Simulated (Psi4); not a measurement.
# Frequency calculation, with input and output: BH₂Cl (part 1 of 2)

System: BH₂Cl.
Method: HF/cc-pV(Q+d)Z, RHF (Psi4 1.11).

The run did not end well. The geometry was optimised with hf/cc-pV(Q+d)Z.

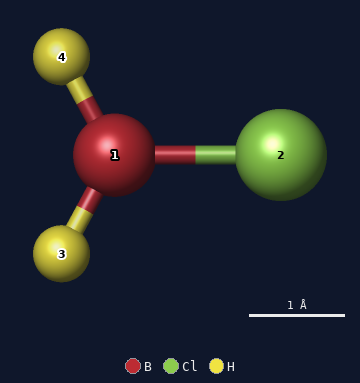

Figure 1. The structure as given in the input (ball-and-stick view, seen on its broad side; atoms are numbered from 1 in the order of the input).

The input (calc.inp):
```
memory 1600 MB

molecule mol {
  0 1
  B     -0.127309     0.024657    -0.080964
  Cl     1.368883    -0.396384     0.723276
  H     -1.110510    -0.549668     0.229582
  H     -0.101117     0.868289    -0.905932
  symmetry c1
}

set globals {
  basis                      cc-pV(Q+d)Z
  reference                  rhf
  puream                     true
  scf_type                   df
  rotational_symmetry_number 2
}

e_tot = freq('hf')
```

Launched with:
```bash
psi4 -i calc.inp -o calc.out -n 1
```

What the program printed:
```
Psi4 1.11 release

gradient() will perform analytic gradient computation.

   => Loading Basis Set <=

    Name: CC-PV(Q+D)Z
    Role: ORBITAL
    Keyword: BASIS

         ---------------------------------------------------------
                                   SCF
                              RHF Reference
                        1 Threads,   1525 MiB Core
         ---------------------------------------------------------

  ==> Geometry <==

    Molecular point group: c1
    Full point group: C1

    Geometry (in Angstrom), charge = 0, multiplicity = 1:

       Center              X                  Y                   Z               Mass
    ------------   -----------------  -----------------  -----------------  -----------------
         B           -1.070046783781     0.301120226469    -0.575176336310    11.009305360000
         CL           0.426145216219    -0.119920773531     0.229063663690    34.968852682000
         H           -2.053247783781    -0.273204773531    -0.264630336310     1.007825032230
         H           -1.043854783781     1.144752226469    -1.400144336310     1.007825032230

  Running in c1 symmetry.

  Rotational constants: A =      7.74589  B =      0.51795  C =      0.48548 [cm^-1]
  Rotational constants: A = 232215.97352  B =  15527.65090  C =  14554.43537 [MHz]
  Nuclear repulsion =   37.544316854672154

  Charge       = 0
  Multiplicity = 1
  Electrons    = 24
  Nalpha       = 12
  Nbeta        = 12

  ==> Algorithm <==

  SCF Algorithm Type is DF.
  DIIS enabled.
  MOM disabled.
  Fractional occupation disabled.
  Guess Type is SAD.
  Energy threshold   = 1.00e-08
  Density threshold  = 1.00e-08
  Integral threshold = 1.00e-12

  ==> Primary Basis <==

  Basis Set: CC-PV(Q+D)Z
    Blend: CC-PV(Q+D)Z
    Number of shells: 53
    Number of basis functions: 179
    Number of Cartesian functions: 220
    Spherical Harmonics?: true
    Max angular momentum: 4

   => Loading Basis Set <=

    Name: (CC-PV(Q+D)Z AUX)
    Role: JKFIT
    Keyword: DF_BASIS_SCF

  ==> Integral Setup <==

  DFHelper Memory: AOs need 0.094 GiB; user supplied 1.118 GiB.
  SCF_SUBTYPE=INCORE selected. In-core MEM_DF algorithm will be used.
  Using in-core AOs.

  ==> MemDFJK: Density-Fitted J/K Matrices <==

    J tasked:                   Yes
    K tasked:                   Yes
    wK tasked:                   No
    Memory [MiB]:              1144
    Algorithm:                 Core
    Schwarz Cutoff:           1E-12
    Mask sparsity (%):       0.5431
    Fitting Condition:        1E-10

   => Auxiliary Basis Set <=

  Basis Set: (CC-PV(Q+D)Z AUX)
    Blend: CC-PVQZ-JKFIT
    Number of shells: 94
    Number of basis functions: 356
    Number of Cartesian functions: 465
    Spherical Harmonics?: true
    Max angular momentum: 5

  Minimum eigenvalue in the overlap matrix is 2.0676006337E-04.
  Reciprocal condition number of the overlap matrix is 3.1892840622E-05.
    Using symmetric orthogonalization.

  ==> Pre-Iterations <==

  SCF Guess: Superposition of Atomic Densities via on-the-fly atomic UHF (no occupation information).

   -------------------------
    Irrep   Nso     Nmo
   -------------------------
     A        179     179
   -------------------------
    Total     179     179
   -------------------------

  ==> Iterations <==

                           Total Energy        Delta E     RMS |[F,P]|

   @DF-RHF iter SAD:  -484.83261647765579   -4.84833e+02   0.00000e+00
   @DF-RHF iter   1:  -485.39092440168452   -5.58308e-01   7.79886e-04 DIIS/ADIIS
   @DF-RHF iter   2:  -485.40250930673636   -1.15849e-02   2.01216e-04 DIIS/ADIIS
   @DF-RHF iter   3:  -485.40374803041453   -1.23872e-03   7.33910e-05 DIIS
   @DF-RHF iter   4:  -485.40400850584950   -2.60475e-04   1.95870e-05 DIIS
   @DF-RHF iter   5:  -485.40403234988645   -2.38440e-05   7.15076e-06 DIIS
   @DF-RHF iter   6:  -485.40403496032951   -2.61044e-06   2.19699e-06 DIIS
   @DF-RHF iter   7:  -485.40403518192471   -2.21595e-07   5.98197e-07 DIIS
   @DF-RHF iter   8:  -485.40403519788021   -1.59555e-08   1.08035e-07 DIIS
   @DF-RHF iter   9:  -485.40403519841720   -5.37000e-10   2.21564e-08 DIIS
   @DF-RHF iter  10:  -485.40403519844574   -2.85354e-11   4.57145e-09 DIIS
  Energy and wave function converged.

  ==> Post-Iterations <==

    Orbital Energies [Eh]
    ---------------------

    Doubly Occupied:

       1A   -104.837744     2A    -10.565135     3A     -8.031930
       4A     -8.031078     5A     -8.030621     6A     -7.664775
       7A     -1.114435     8A     -0.709294     9A     -0.566808
      10A     -0.542519    11A     -0.486031    12A     -0.441084

    Virtual:

      13A      0.060256    14A      0.138466    15A      0.175306
      16A      0.176134    17A      0.199977    18A      0.237257
      19A      0.251717    20A      0.266408    21A      0.322578
      22A      0.340028    23A      0.345919    24A      0.384144
      25A      0.405657    26A      0.440694    27A      0.509622
      28A      0.511672    29A      0.547659    30A      0.591492
      31A      0.621636    32A      0.644028    33A      0.720129
      34A      0.721028    35A      0.734587    36A      0.792131
      37A      0.812934    38A      0.852177    39A      0.902875
      40A      0.912751    41A      0.991124    42A      0.992002
      43A      1.091620    44A      1.137901    45A      1.232087
      46A      1.234354    47A      1.268656    48A      1.269982
      49A      1.312108    50A      1.335097    51A      1.371897
      52A      1.393430    53A      1.427653    54A      1.433975
      55A      1.472237    56A      1.479215    57A      1.517583
      58A      1.536535    59A      1.603119    60A      1.622956
      61A      1.673419    62A      1.729472    63A      1.731831
      64A      1.775651    65A      1.792194    66A      1.822791
      67A      1.846969    68A      1.859400    69A      1.966203
      70A      2.037499    71A      2.119109    72A      2.288943
      73A      2.321924    74A      2.370952    75A      2.452856
      76A      2.468504    77A      2.570130    78A      2.616088
      79A      2.735656    80A      2.752322    81A      2.764258
      82A      2.796215    83A      2.799311    84A      2.888398
      85A      2.935704    86A      2.960031    87A      3.063467
      88A      3.173215    89A      3.264213    90A      3.364320
      91A      3.445496    92A      3.462060    93A      3.521718
      94A      3.554966    95A      3.604983    96A      3.640627
      97A      3.650270    98A      3.655972    99A      3.656349
     100A      3.724851   101A      3.763319   102A      3.832297
     103A      3.851135   104A      3.860469   105A      3.871866
     106A      3.911340   107A      3.927161   108A      3.942139
     109A      3.948134   110A      4.011386   111A      4.054957
     112A      4.120335   113A      4.134264   114A      4.142362
     115A      4.261361   116A      4.337426   117A      4.341077
     118A      4.343775   119A      4.368396   120A      4.431461
     121A      4.476926   122A      4.729034   123A      4.730502
     124A      4.759232   125A      4.769697   126A      4.771236
     127A      4.855771   128A      4.906330   129A      4.920323
     130A      5.016470   131A      5.141408   132A      5.279045
     133A      5.352646   134A      5.428593   135A      5.621675
     136A      6.001604   137A      6.090328   138A      6.206799
     139A      6.274511   140A      6.290405   141A      6.329930
     142A      6.417039   143A      6.450658   144A      6.891056
     145A      7.078241   146A      7.153062   147A      7.324330
     148A      7.469255   149A      7.528965   150A      7.555250
     151A      7.634103   152A      7.762014   153A      7.855075
     154A      7.943065   155A      8.154116   156A      8.204978
     157A      8.428651   158A      8.582907   159A      8.618041
     160A      8.708796   161A      8.829795   162A      8.955160
     163A      9.108785   164A      9.135375   165A      9.223362
     166A      9.349899   167A      9.380252   168A      9.507395
     169A      9.731164   170A     10.001615   171A     10.093062
     172A     11.301475   173A     11.363169   174A     11.387177
     175A     11.536301   176A     11.694357   177A     11.793780
     178A     18.150547   179A     24.322040

    Final Occupation by Irrep:
              A
    DOCC [    12 ]
    NA   [    12 ]
    NB   [    12 ]

  @DF-RHF Final Energy:  -485.40403519844574

   => Energetics <=

    Nuclear Repulsion Energy =             37.5443168546721537
    One-Electron Energy =                -743.8537963040527075
    Two-Electron Energy =                 220.9054442509348632
    Total Energy =                       -485.4040351984456834

Computation Completed

Properties will be evaluated at   0.000000,   0.000000,   0.000000 [a0]

Properties computed using the SCF density matrix

 Multipole Moments:

 ------------------------------------------------------------------------------------
     Multipole            Electronic (a.u.)      Nuclear  (a.u.)        Total (a.u.)
 ------------------------------------------------------------------------------------

 L = 1.  Multiply by 2.5417464519 to convert [e a0] to [Debye]
 Dipole X            :          1.9377650           -2.2730907           -0.3353257
 Dipole Y            :         -0.5452994            0.6396637            0.0943642
 Dipole Z            :          1.0416037           -1.2218479           -0.1802443
 Magnitude           :                                                    0.3922192

 ------------------------------------------------------------------------------------

	total time  =          3 seconds =       0.05 minutes

         ------------------------------------------------------------
                                   SCF GRAD
         ------------------------------------------------------------

  ==> Geometry <==

    Molecular point group: c1
    Full point group: C1

    Geometry (in Angstrom), charge = 0, multiplicity = 1:

       Center              X                  Y                   Z               Mass
    ------------   -----------------  -----------------  -----------------  -----------------
         B           -1.070046783781     0.301120226469    -0.575176336310    11.009305360000
         CL           0.426145216219    -0.119920773531     0.229063663690    34.968852682000
         H           -2.053247783781    -0.273204773531    -0.264630336310     1.007825032230
         H           -1.043854783781     1.144752226469    -1.400144336310     1.007825032230

  Nuclear repulsion =   37.544316854672154

  ==> Basis Set <==

  Basis Set: CC-PV(Q+D)Z
    Blend: CC-PV(Q+D)Z
    Number of shells: 53
    Number of basis functions: 179
    Number of Cartesian functions: 220
    Spherical Harmonics?: true
    Max angular momentum: 4

  ==> DFJKGrad: Density-Fitted SCF Gradients <==

    Gradient:                    1
    J tasked:                  Yes
    K tasked:                  Yes
    wK tasked:                  No
    Integrals threads:           1
    Memory [MiB]:             1144
    Schwarz Cutoff:          1E-12
    Fitting Condition:       1E-10

   => Auxiliary Basis Set <=

  Basis Set: (CC-PV(Q+D)Z AUX)
    Blend: CC-PVQZ-JKFIT
    Number of shells: 94
    Number of basis functions: 356
    Number of Cartesian functions: 465
    Spherical Harmonics?: true
    Max angular momentum: 5
```

The Psi4 run behind this (4 atoms in its input) lasted 9.3 s of wall time on one thread of Intel Xeon Platinum 8259CL (Skylake/Cascade Lake). The host was shared with other jobs, which can slow a run.
